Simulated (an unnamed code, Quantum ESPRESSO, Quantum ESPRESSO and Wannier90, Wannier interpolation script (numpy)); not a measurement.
## Berry curvature and Hall response of 1 ML Co on Ir(001), 1 substrate layers

Aim: the intrinsic anomalous Hall and Nernst conductivities of 1 ML Co on Ir(001), 1 substrate layers, and how far they are converged.

Method: PBE, plane waves, spinors with spin–orbit coupling; Wannier interpolation, in Quantum ESPRESSO and Wannier90.

## 1. The structure

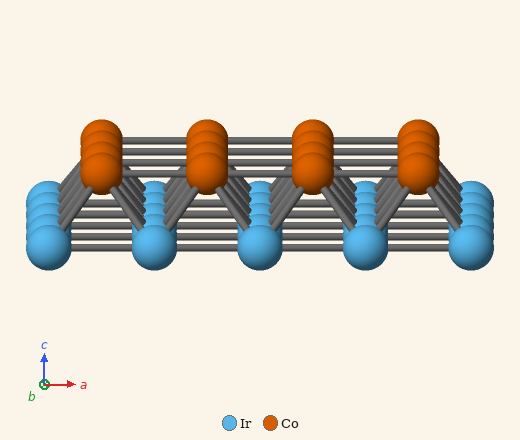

The cell as given, nearly edge on (iridium blue, cobalt orange). 4×4×1 cells are drawn. Some periodic images of atoms are drawn too.

The cell holds 2 atoms: 1 Ir and 1 Co. Cell: a = 2.709 Å, b = 2.709 Å, c = 15.765 Å, α = 90.0°, β = 90.0°, γ = 90.0°. pseudomorphic film on a typed substrate lattice, hard-sphere layer spacings, unrelaxed, 14 A of vacuum. Vacuum lies along c.

 

## 2. The state with spin–orbit coupling

Without spin–orbit coupling the anomalous Hall conductivity of a collinear magnet vanishes, so the run uses two-component states. It also sets the energy scale for the windows of the Wannier step. With the coupling on, the direction of the moments lowers the symmetry and decides which components may be finite.

Starting order: parallel moments, majority spin along (0.00, 0.00, 1.00).

File scf.in:

```
&control
  calculation = 'scf', prefix = 'w', outdir = './tmp', pseudo_dir = './pseudo'
/
&system
  ibrav = 0, nat = 2, ntyp = 2
  ecutwfc = 82
  occupations = 'smearing', smearing = 'fd', degauss = 0.003675
  nbnd = 55
  noncolin = .true., lspinorb = .true.
  starting_magnetization(2) = 0.176, angle1(2) = 0.0000, angle2(2) = 0.0000
/
&electrons
  conv_thr = 1e-09, mixing_beta = 0.4, mixing_mode = 'plain', electron_maxstep = 100
/
CELL_PARAMETERS angstrom
 2.70906800 0.00000000 0.00000000
 0.00000000 2.70906800 0.00000000
 0.00000000 0.00000000 15.76467400
ATOMIC_SPECIES
 Ir 1.0 Ir.upf
 Co 1.0 Co.upf
ATOMIC_POSITIONS crystal
 Ir 0.00000000 0.00000000 0.44403100
 Co 0.50000000 0.50000000 0.55596900
K_POINTS automatic
 8 8 1 0 0 0
```

Launch:

```
OMP_NUM_THREADS=1 mpirun -n 2 pw.x -nk 2 -in scf.in > scf.out
```

Output:

```text
[excerpt: banner, timings and solver notes left out]
Program PWSCF v.7.5 starts
     bravais-lattice index     =            0
     lattice parameter (alat)  =       5.1194  a.u.
     unit-cell volume          =     780.7669 (a.u.)^3
     number of atoms/cell      =            2
     number of atomic types    =            2
     number of electrons       =        34.00
     number of Kohn-Sham states=           55
     kinetic-energy cutoff     =      82.0000  Ry
     charge density cutoff     =     328.0000  Ry
     scf convergence threshold =      1.0E-09
     mixing beta               =       0.4000
     number of iterations used =            8  plain     mixing
     Exchange-correlation= PBE
                           (   1   4   3   4   0   0   0)
     Noncollinear calculation with spin-orbit
     celldm(1)=   5.119397  celldm(2)=   0.000000  celldm(3)=   0.000000
     celldm(4)=   0.000000  celldm(5)=   0.000000  celldm(6)=   0.000000
     crystal axes: (cart. coord. in units of alat)
               a(1) = (   1.000000   0.000000   0.000000 )
               a(2) = (   0.000000   1.000000   0.000000 )
               a(3) = (   0.000000   0.000000   5.819224 )
     reciprocal axes: (cart. coord. in units 2 pi/alat)
               b(1) = (  1.000000  0.000000  0.000000 )
[... cut ...]
     estimated scf accuracy    <       0.00000007 Ry
     total magnetization       =     0.00     0.00     2.27 Bohr mag/cell
     absolute magnetization    =     2.50 Bohr mag/cell
     iteration # 64     ecut=    82.00 Ry     beta= 0.40
     total energy              =    -536.56834502 Ry
     estimated scf accuracy    <       0.00000008 Ry
     total magnetization       =    -0.00     0.00     2.27 Bohr mag/cell
     absolute magnetization    =     2.50 Bohr mag/cell
     iteration # 65     ecut=    82.00 Ry     beta= 0.40
     total energy              =    -536.56834202 Ry
     estimated scf accuracy    <       0.00000004 Ry
     total magnetization       =    -0.00    -0.00     2.27 Bohr mag/cell
     absolute magnetization    =     2.49 Bohr mag/cell
     iteration # 66     ecut=    82.00 Ry     beta= 0.40
     total energy              =    -536.56833808 Ry
     estimated scf accuracy    <       0.00000005 Ry
     total magnetization       =    -0.00    -0.00     2.27 Bohr mag/cell
     absolute magnetization    =     2.49 Bohr mag/cell
     iteration # 67     ecut=    82.00 Ry     beta= 0.40
     total energy              =    -536.56835496 Ry
     estimated scf accuracy    <       0.00000003 Ry
     total magnetization       =     0.00    -0.00     2.27 Bohr mag/cell
     absolute magnetization    =     2.50 Bohr mag/cell
     iteration # 68     ecut=    82.00 Ry     beta= 0.40
     iteration # 68     ecut=    82.00 Ry     beta= 0.40
```

Elapsed: 33 min, on 2 MPI ranks of Arm Neoverse N1, shared host.

The run was cut off at its time limit.

## 3. What came out

| Quantity | Value |
| --- | --- |
| Hall conductivities | none obtained |

What this shows: The self-consistent run was stopped at its time limit, so no Wannier model was built.

[Logs and program files are shortened in this print: banners, set-up blocks, solver, clock and traceback lines can be left out without a mark of their own.]

[Logs are printed without paths, hosts, clocks, repeated set-up lines and the standing remarks that a program may print on its own settings, such as how far it seeks lower states.]

[Hosts, paths, dates, database ids (printed as entryN), source tags and the programs' standing remarks are cut or masked in the printed files.]

[Where a cell is said to come from a database of computed structures, the database is the Materials Project.]

[Lattice constants of own cells that a recipe calls measured were typed without a cited source.]
